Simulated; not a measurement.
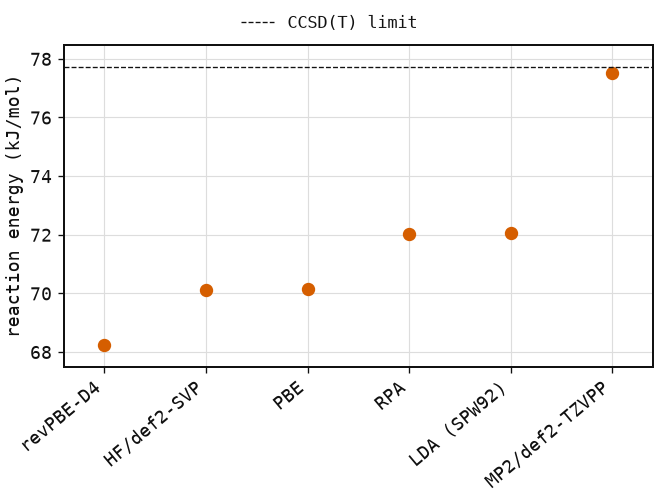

Electronic reaction energy of BSiH₃O₂ (OB1O[SiH2]1) + CH₄Cl₂Si (ClC[SiH2]Cl) → BSiH₂OCl (ClB1O[SiH2]1) + CH₅ClOSi (OC[SiH2]Cl) (SMILES in brackets) at several levels (functionals in def2-TZVPP unless a basis is named), isolated molecules at PBE0-D4 triple-zeta geometries, minima by their frequencies, no zero-point or thermal terms. The line is frozen-core CCSD(T) at the basis limit (MP2 extrapolated from triple and quadruple zeta, plus CCSD(T) less MP2 in a smaller set). RPA holds a correlation term that converges slowly with the basis, so part of the distance to the limit is basis error. No dispersion term is added to PBE. The distance of HF/def2-SVP and MP2/def2-TZVPP to the limit includes basis error.

### Which level comes closest to the line (CCSD(T) limit), and which misses most?

Closest MP2/def2-TZVPP (77.5 kJ/mol), against 77.7 kJ/mol; farthest revPBE-D4 (68.2 kJ/mol).

### Give the values.

| level | kJ/mol | less CCSD(T) limit |
| --- | --- | --- |
| revPBE-D4 | 68.2 | −9.5 |
| HF/def2-SVP | 70.1 | −7.6 |
| PBE | 70.1 | −7.6 |
| RPA | 72.0 | −5.7 |
| LDA (SPW92) | 72.1 | −5.7 |
| MP2/def2-TZVPP | 77.5 | −0.2 |
| CCSD(T) limit | 77.7 | 0.0 |

Known limits of this run: one conformer of each flexible molecule.
